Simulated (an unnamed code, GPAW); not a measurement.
# A Sb chain with CO on top of one atom: transmission at several levels

How well does a Sb chain with CO on top of one atom conduct at low bias, and how far do basis and functional move the answer?

Program: GPAW 26.7.0 and the unnamed code. Level of theory: unnamed-code plane waves; Landauer transmission by layers, zero bias, in the first sound run; inputs show where later runs differ. Results are calculated unless marked as measured.

## Step 1: Starting point

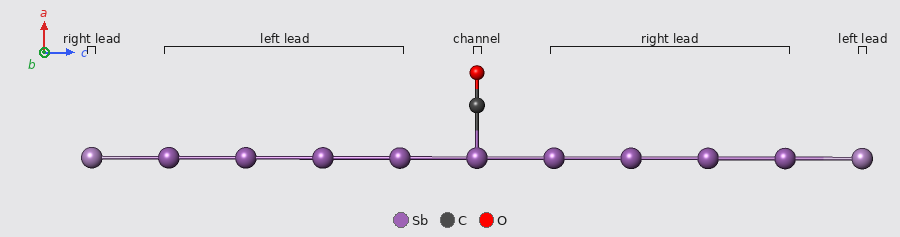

The cell as given, from the side, with the c axis across the page (antimony purple, carbon dark grey, oxygen red). Some periodic images of atoms are drawn too.

The cell holds 11 atoms: 9 Sb, 1 C and 1 O. Its edges and angles: a = 9.000 Å, b = 9.000 Å, c = 24.750 Å, α = 90.0°, β = 90.0°, γ = 90.0°. Regions: left lead, 4 atoms (4 Sb); channel, 3 atoms (1 Sb, 1 C and 1 O); right lead, 4 atoms (4 Sb). Vacuum lies along a and b. The structure is stacked along c, and the current runs across the ab planes.

## Step 2: Plane-wave reference (PBE)

Plane waves give the reference curve, free of the bias of atom-centred orbitals.

input.yaml reads:

```yaml
crystal:
  lattice:
    - [9.0, 0.0, 0.0]
    - [0.0, 9.0, 0.0]
    - [0.0, 0.0, 24.75]
  atoms:
    - { symbol: Sb, position: [0.5, 0.5, 0.0555555556] }
    - { symbol: Sb, position: [0.5, 0.5, 0.1666666667] }
    - { symbol: Sb, position: [0.5, 0.5, 0.2777777778] }
    - { symbol: Sb, position: [0.5, 0.5, 0.3888888889] }
    - { symbol: Sb, position: [0.5, 0.5, 0.5] }
    - { symbol: C, position: [0.707777778, 0.5, 0.5] }
    - { symbol: O, position: [0.836666667, 0.5, 0.5] }
    - { symbol: Sb, position: [0.5, 0.5, 0.6111111111] }
    - { symbol: Sb, position: [0.5, 0.5, 0.7222222222] }
    - { symbol: Sb, position: [0.5, 0.5, 0.8333333333] }
    - { symbol: Sb, position: [0.5, 0.5, 0.9444444444] }
kpoints:
  mp_grid: { grid: [1, 1, 3] }
hamiltonian:
  xc: pbe
scf:
  occupations: { method: fermi_dirac, width: 0.1 }
output:
  transmission:
    leads: [[0, 1]]
    e_range: [-2, 2]
    de: 0.05
    kmesh: [1, 1]
    reduced_basis: true
  write_potential: true
  write_density: true
  volumetric_format: npy
  elf: true
```

Run with:

```console
> dft run input.yaml --threads 2 --pin off --max-ram 4096MiB --backend cpu --events-out ev --progress --plain --runs-dir out
```

Numbers of over 12 decimals in the logs are rounded to 6 here.

What it wrote:

```text
Engine: dft, aarch64-unknown-linux-gnu
Pseudopotentials: kind: paw
Pseudopotential: Sb, paw, valence charge 15, recommended cutoff 420 eV (normal), Sb.paw
Pseudopotential: C, paw, valence charge 4, recommended cutoff 420 eV (normal), C.paw
Pseudopotential: O, paw, valence charge 6, recommended cutoff 420 eV (normal), O.paw
Functional definition: PBE
  parameter kappa = 0.804
  parameter beta = 0.066725
  exchange = pbe_x(kappa = kappa, mu = beta*pi^2/3)
  correlation = pbe_c(beta = beta)
Crystal: 11 atoms, lattice volume = 2004.750 Å³
Basis set: ecut = 420 eV, 39127 PW (Γ)
Bands: 87, of which v1, the nominal top of the filled ones, is band 73 counted from 1 (72 counted from 0)
Symmetry: 4 space group operations
Space group: Pmm2 (ITA 25), of the structure as read, at distance tolerance 1.3e-4 Å
k-points: 2 of 3
Non-local potential: Sb, projectors of the file, l = 0: 2, l = 1: 2, l = 2: 2, l = 3: 2
Non-local potential: C, projectors of the file, l = 0: 2, l = 1: 2, l = 2: 1
Non-local potential: O, projectors of the file, l = 0: 2, l = 1: 2, l = 2: 1
PAW form: soft (Blöchl's): semilocal exchange-correlation on the pseudo side does not see the compensation charge
PAW one-centre angular grid: Sb, 590 points (default); XC on 64 Gauss nodes
PAW one-centre angular grid: C, 110 points (default); XC on 64 Gauss nodes
PAW one-centre angular grid: O, 110 points (default); XC on 64 Gauss nodes
Initial density: superposition of atomic densities (neutral atoms: chi_scale 0, normalization atom), corrected by the library's trained network
Initial wavefunctions: pseudopotential atomic-orbital guess
Functional: x = pbe(κ = 0.804, μ = 0.219515), c = pbe(β = 0.066725)
SCF iter   1: F=—  HF=-59166.217551 eV  |F-HF|=—  |Δ(HF+E_count)|=         —  Δρ=2.63e-3  dr2=5.07e-1  ethr=1.77e-3  ⟨swp⟩=8.0  Hψ=679  notcnv=0
preconditioner: auto → LDOS  [metal: Δε(μ)=0.244 eV  Ē_g=6.457 eV  σ=0.100 eV  W_gap=0.43  n_scr=200 (ndim 8)  ℏωp=5.9 eV  f_vac=0.723  D(μ)=8.10/eV (n_scr^D=18)  β→1.0]
SCF iter   2: F=—  HF=-59166.154305 eV  |F-HF|=—  |Δ(HF+E_count)|=   6.32e-2  Δρ=1.39e-3  dr2=8.16e-2  ethr=3.50e-4  ⟨swp⟩=4.0  Hψ=304  notcnv=0  defer=1
SCF iter   3: F=—  HF=-59166.145889 eV  |F-HF|=—  |Δ(HF+E_count)|=   8.42e-3  Δρ=4.65e-4  dr2=7.73e-3  ethr=5.63e-5  ⟨swp⟩=3.0  Hψ=348  notcnv=0  defer=1
SCF iter   4: F=—  HF=-59166.144764 eV  |F-HF|=—  |Δ(HF+E_count)|=   1.12e-3  Δρ=1.13e-4  dr2=3.56e-4  ethr=5.33e-6  ⟨swp⟩=2.0  Hψ=308  notcnv=0  defer=1
SCF iter   5: F=—  HF=-59166.144889 eV  |F-HF|=—  |Δ(HF+E_count)|=   1.25e-4  Δρ=4.03e-5  dr2=3.83e-5  ethr=2.46e-7  ⟨swp⟩=2.0  Hψ=319  notcnv=0  defer=1
SCF iter   6: F=—  HF=-59166.145065 eV  |F-HF|=—  |Δ(HF+E_count)|=   1.76e-4  Δρ=1.01e-5  dr2=2.70e-6  ethr=2.64e-8  ⟨swp⟩=2.0  Hψ=320  notcnv=0  defer=1
SCF iter   7: F=—  HF=-59166.145067 eV  |F-HF|=—  |Δ(HF+E_count)|=   1.92e-6  Δρ=3.41e-6  dr2=3.07e-7  ethr=1.86e-9  ⟨swp⟩=2.0  Hψ=314  notcnv=0  defer=1
SCF iter   8: F=-59166.145067 eV  HF=-59166.145067 eV  |F-HF|=2.04e-8  |Δ(HF+E_count)|=   2.23e-7  Δρ=9.69e-7  dr2=2.35e-8  ethr=6.90e-11  ⟨swp⟩=12.0  Hψ=546  notcnv=0
SCF 1 converged in 8 iterations: F = -59166.145067 eV  dr2 = 2.35e-8
  greatest PAW one-centre occupation: 0.996 electrons in one spin orbital (limit 2), on the Sb atom at site 4 (counted from 0), in its partial waves of l = 2
transmission: 32 of 192 steps passed
transmission: 64 of 192 steps passed
[...]
transmission: 192 of 192 steps passed
WARN: The output density's exchange-correlation potential varies sharply where the density is thin. Do not read a vacuum level from v_tot or v_xc, or from such a field of the output density. On a cell that repeats whose density bears no net charge and no dipole along the vacuum's axis use v_es (v_loc + v_h of the components); under efield.dipole_correction with no amplitude use v_es + v_field, which holds any externa [...]
SCF converged after 8 iterations
Free energy (F): -59166.145067 eV
Harris-Foulkes:  -59166.145067 eV  (|F-HF|=2.04e-8)
Internal energy: -59165.870442 eV  (E = F + TS)
E sigma→0 (E₀):  -59166.007754 eV
Entropy (-TS):   -0.274625 eV (-24.966 meV/atom)
Fermi energy:    -2.757409 eV
--- Per-component energies (eV) ---
  E_band       = -3296.772569
  E_kinetic    = 2111.378868
  E_local      = -36099.899956  (includes V_loc(G=0)·N_el)
  E_nonlocal   = 3335.809716
  E_hartree    = 16420.587924
  E_xc         = -1351.700703
  E_vxc        = -996.969166  (∫ρ·V_xc dr)
  E_paw        = -41433.094389  (= ΣΔE_a)
  E_vpaw       = -4488.277769  (= ΣTr[D̂ρ^β])
  E_aug_tail   = 0.002428  (compensation charges beyond the density's cutoff)
  E_ewald      = -2148.954329
  E_smearing   = -0.274625  (= −TS)
  E_closure    = 0.000000  (closes the sum)
  Σ components = -59166.145067   (vs F -59166.145067, Δ=0.00e0)
--- Band table (eV) ---
  k-point 0: bands = [... 69 lower, -3.4071, -3.3688, -3.3226, -2.7463, -2.5250, -2.3994, -2.2862, -1.5746, ... 10 higher]
  k-point 1: bands = [... 69 lower, -3.3661, -3.1848, -2.9282, -2.7828, -2.4793, -2.1426, -2.0514, -1.7722, ... 10 higher]
--- Transmission ---
  basis      : 717 plane waves across, 32 finite elements along
  points     : 1, standing for a mesh of 1 x 1
  energies   : 81 from -2.000000 to 2.000000 eV about the Fermi level, 0.050000 eV apart; the leads are filled to 0.000000 eV, and channels, transmission and decay are at 0.000000 eV
  crystal 0  : Sb1, at the sites [0, 1], period 2.7500 Å, over 22.00 Å; its Hamiltonian steps by up to 48.0 meV: too much for a lead, lay more layers or, if its atoms are ordered, name the step of that order
    offset         : up to 0.0000 Å between an atom of the period and one for which it stands
    channels       : 3.000000e0 a spin
    conductance    : none, the energies end too early or step too widely for 300 K: set another output.transmission.e_range or a lower de, or, where they end at an eighth of basis.ecutwfc, a higher one
  junction   : crystal 0 to crystal 0, 0.70 to 22.70 Å
    transmission   : 2.063270e0 a spin
    error estimate : 1.524987e-4 a spin from the reduction of the transverse basis, at the most 7.361274e-4 at 0.250000 eV
    conductance    : none, the energies end too early or step too widely for 300 K: set another output.transmission.e_range or a lower de, or, where they end at an eighth of basis.ecutwfc, a higher one
```

Wall time 2.1 min (2 threads of Arm Neoverse V1, shared host); peak memory 1.9 GiB; 3 min of CPU time.

This run has no spin polarisation although its electron count is odd.

Numbers from this step:

```yaml
free_energy: -59166.1451 eV
smearing_term_ts: 0.2746 eV
symmetry_operations: 4
lead_level: 0 eV from the Fermi level
transmission_at_the_fermi_level_one_spin: 2.063
open_channels_of_the_lead_at_the_fermi_level_one_spin: 3
step_of_the_potential_along_the_lead: 48 meV
offset_of_the_lead: 0 Å
```

One spin. Table of transmission, zone mean by energy, zero at the Fermi level:

```csv
energy (eV),"transmission, zone mean"
-2.000,0.964
-1.800,0.967
-1.600,1.10
-1.400,1.53
-1.200,1.68
-1.000,1.73
-0.800,1.78
-0.600,1.85
-0.400,1.95
-0.200,2.03
0.000,2.06
0.050,2.06
0.200,2.04
0.400,1.98
0.600,1.87
0.800,1.74
1.000,1.60
1.200,1.46
1.400,1.34
1.600,1.21
1.800,1.03
2.000,0.153
```

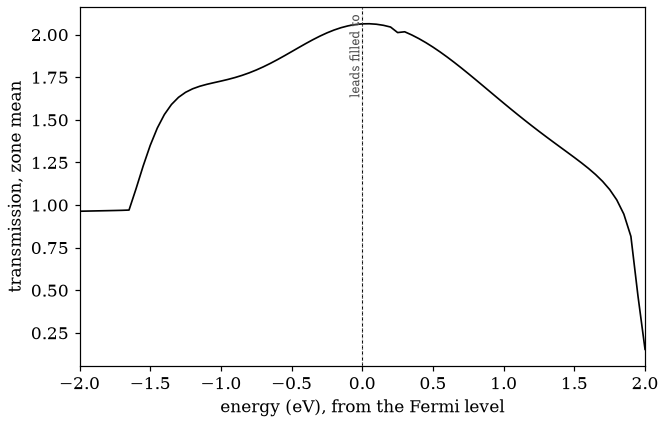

Transmission, zone mean against energy.

One spin. Open channels, zone mean against energy, zero at the Fermi level:

```csv
energy (eV),"open channels, zone mean"
-2.000,1
-1.500,3
-1.000,3
-0.500,3
0.000,3
0.500,3
1.000,3
1.500,3
2.000,1
```

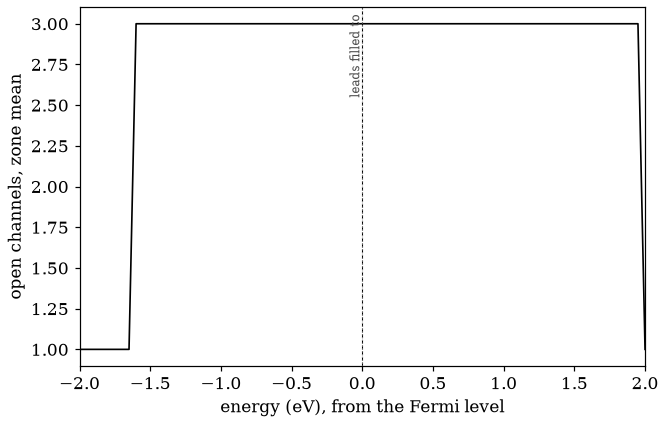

Open channels, zone mean, plotted against energy.

Crystal 0, spin -, k parallel (0, 0); distinct values, listed up to 1.5 1/Å. Im kz of the slowest decaying states against energy, zero at the Fermi level:

```csv
energy (eV),decay 1 (Å⁻¹),decay 2 (Å⁻¹),decay 3 (Å⁻¹),decay 4 (Å⁻¹)
-2.000,0.293,0.294,1.22,1.34
-1.500,1.17,1.29,1.37,1.37
-1.000,1.11,1.24,1.32,1.32
-0.500,1.04,1.18,1.27,1.27
0.000,0.978,1.13,1.22,1.22
0.500,0.907,1.07,1.16,1.17
1.000,0.830,1.00,1.10,1.12
1.500,0.744,0.932,1.03,1.06
2.000,0.0539,0.0548,0.648,0.857
```

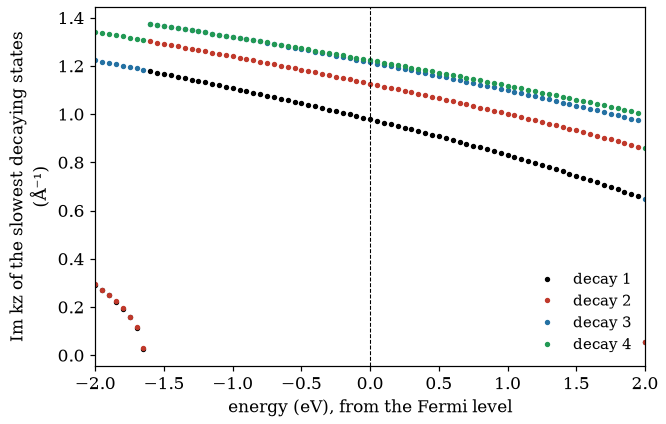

Im kz of the slowest decaying states against energy.

Crystal 0, spin -, k parallel (0, 0). The Re kz of states that move upwards by energy, zero at the Fermi level:

```csv
energy (eV),channel 1 (Å⁻¹),channel 2 (Å⁻¹),channel 3 (Å⁻¹)
-2.000,-0.888,-,-
-1.500,-0.845,0.190,0.191
-1.000,-0.804,0.402,0.403
-0.500,-0.763,0.540,0.541
0.000,-0.724,0.654,0.655
0.500,-0.686,0.757,0.757
1.000,-0.648,0.855,0.856
1.500,-0.612,0.960,0.961
2.000,-0.575,-,-
```

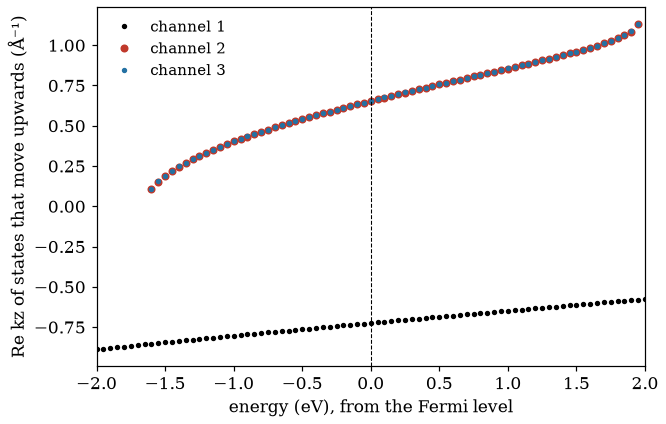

Re kz of states that move upwards, plotted against energy.

The electrostatic potential energy of an electron (with the applied field's), less the Fermi level, planar mean oscillates, so the rows of the table below give means over windows of 2.75 Å about each position, cut where the curve ends. Its maxima inside the range that stand out by 2 % of the span (Å: eV): 2.8: 4.49, 5.5: 4.46, 8.2: 4.46, 11.0: 4.14, 13.8: 4.14, 16.5: 4.46, 19.2: 4.46, 22.0: 4.49. Its minima: 1.4: 3.12, 4.1: 3.13, 6.9: 3.07, 9.6: 3.03, 12.4: 0.875, 15.1: 3.03, 17.9: 3.07, 20.6: 3.13, 23.4: 3.12.

Table of electrostatic potential energy of an electron (with the applied field's), less the Fermi level, planar mean by z; means over each step:

```csv
z (Å),"electrostatic potential energy of an electron (with the applied field's), less the Fermi level, planar mean (eV)"
1.38,3.77
4.12,3.77
6.88,3.72
9.62,3.64
12.38,2.73
15.12,3.64
17.88,3.72
20.62,3.77
23.38,3.73
```

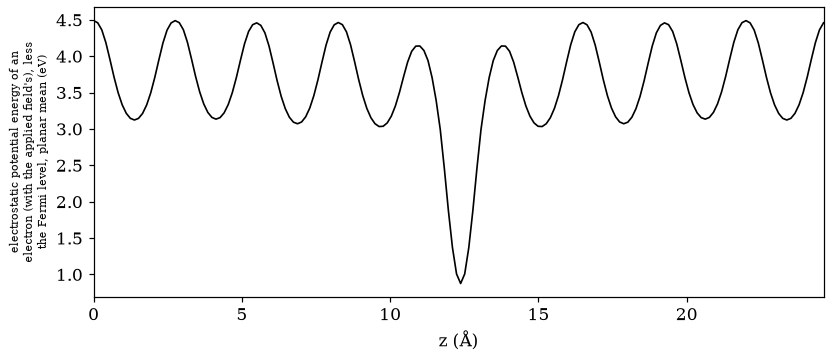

Electrostatic potential energy of an electron (with the applied field's), less the Fermi level, planar mean against z.

The valence density, planar mean oscillates, so the rows of the table below give means over windows of 2.75 Å about each position, cut where the curve ends. Its maxima inside the range that stand out by 2 % of the span (Å: e/Å³): 1.4: 0.184, 4.1: 0.184, 6.9: 0.184, 9.6: 0.185, 12.4: 0.307, 15.1: 0.185, 17.9: 0.184, 20.6: 0.184, 23.4: 0.184. Its minima: 2.8: 0.0172, 5.5: 0.0172, 8.2: 0.0175, 10.9: 0.0182, 13.9: 0.0182, 16.5: 0.0175, 19.2: 0.0172, 22.0: 0.0172.

Table of valence density, planar mean by z; means over each step:

```csv
z (Å),"valence density, planar mean (e/Å³)"
1.38,0.0673
4.12,0.0674
6.88,0.0673
9.62,0.0678
12.38,0.111
15.12,0.0678
17.88,0.0673
20.62,0.0674
23.38,0.0699
```

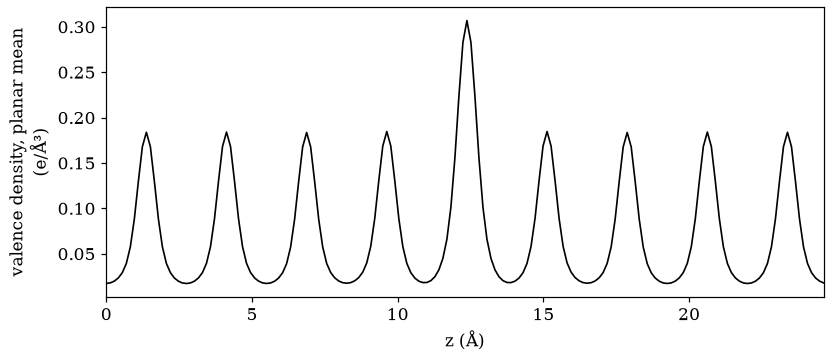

Valence density, planar mean against z.

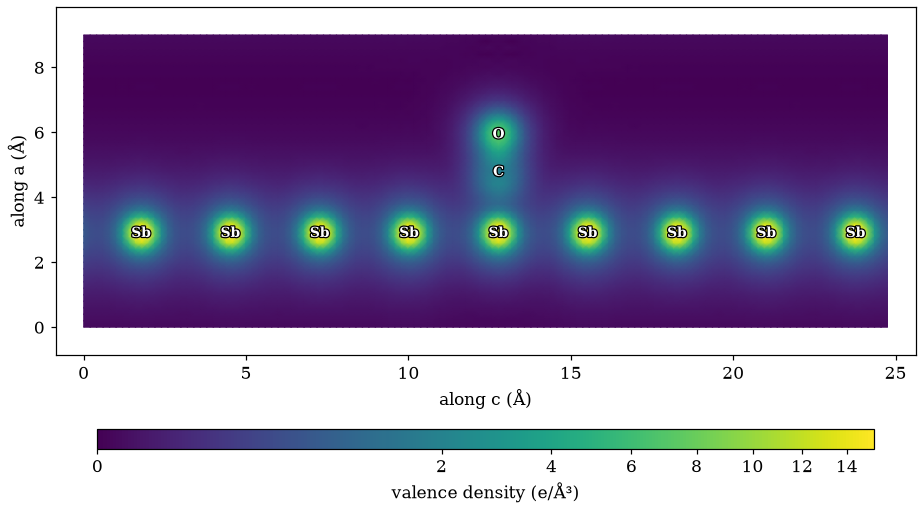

Valence density in the ca plane at fractional y = 0.500, with atoms of Sb and C and O within 0.2 Å of it. It is the smooth field of the valence electrons, not physical close to the nuclei. The colour scale is stretched toward low values.

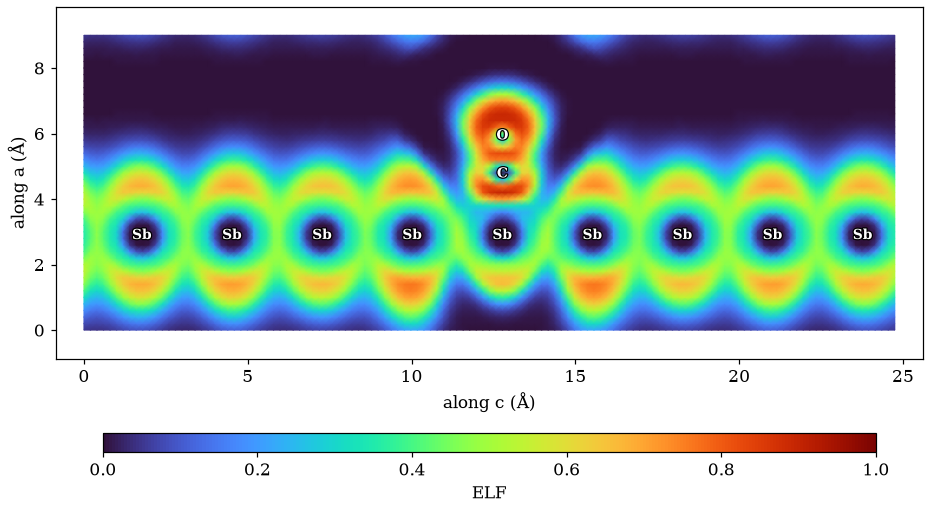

ELF in the ca plane at fractional y = 0.500, with atoms of Sb and C and O within 0.2 Å of it. It is the smooth field of the valence electrons, not physical close to the nuclei.

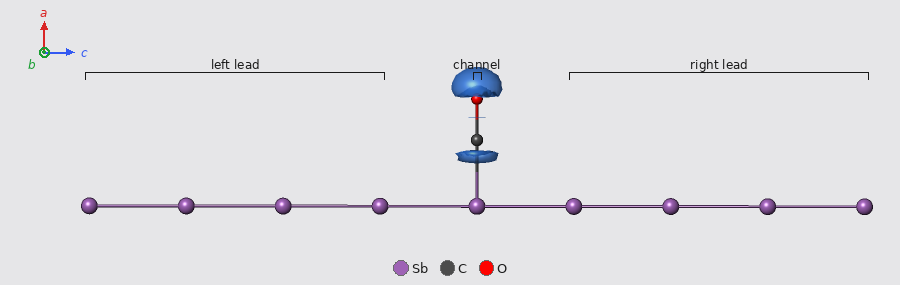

Surface of ELF = 0.82.

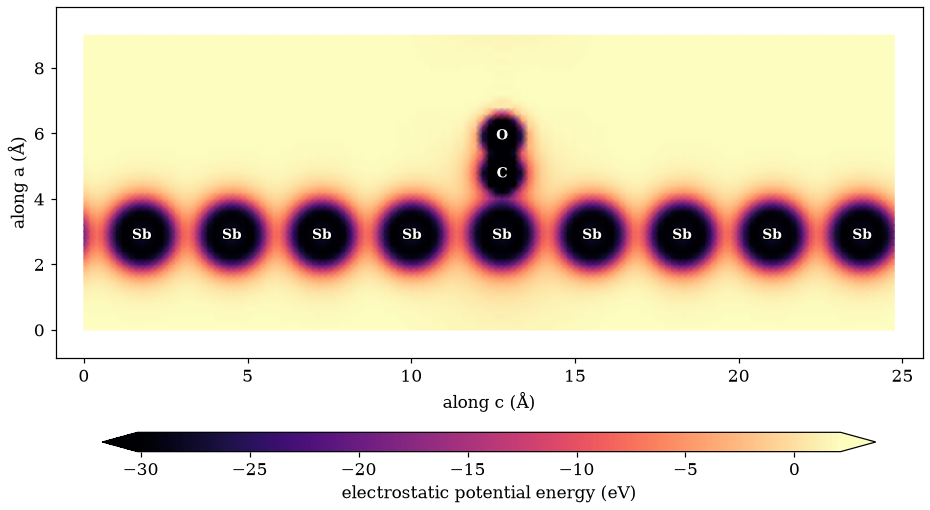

Electrostatic potential energy in the ca plane at fractional y = 0.500, with atoms of Sb and C and O within 0.2 Å of it. With pseudopotentials it is smooth inside the atoms' cores, unlike the true potential.

T at the Fermi level is 2.06; the potential still steps by 48 meV from one lead period to the next, more than the program accepts for a lead, so the cell is too short for a firm reference, and the program's own error estimates apply.

(Part 1 of 3 ends here.)

[Logs are printed without paths, hosts, clocks, repeated set-up lines and the standing remarks that a program may print on its own settings, such as how far it seeks lower states.]

[Hosts, paths, dates, database ids (printed as entryN), source tags and the programs' standing remarks are cut or masked in the printed files.]
